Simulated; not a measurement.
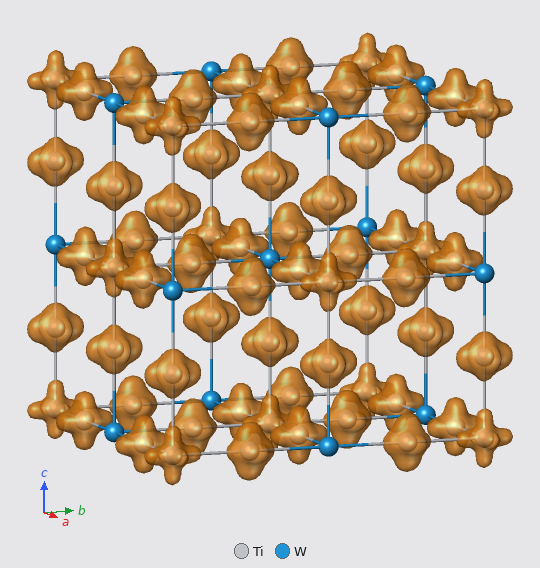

*Ti₇W. Isosurfaces of the spin density at +0.15 (orange) and −0.15 e/Å³ (purple), seen slightly off an axis. Sticks mark near contacts.*

Space group Fm-3m; a structure generated by program, which may or may not match a known phase; spin-polarised.

Level of theory: DFT PBE, scalar-relativistic, plane waves, PAW.

The density is the valence pseudo-density of a PAW calculation; it isn't the true density close to the nuclei.

### Where is the spin, and how is it ordered?

The largest spin moments sit on Ti: +0.6 μB (×24) and +0.4 μB (×4) in one cell of 32 atoms, with smaller moments on other sites: W (up to −0.11 μB): parallel moments on the main sites in this solution. The cell of the calculation (8 atoms) carries 5.9 μB of net spin moment. Only one sign reaches the isovalue.

Run time: the PBE cell relaxation behind this (8 atoms in its input) needed 83 s of wall time on one thread of AMD EPYC 9R05 (Zen 5), with a peak memory of 0.99 GiB. The host was shared with other jobs. The program was a development build.
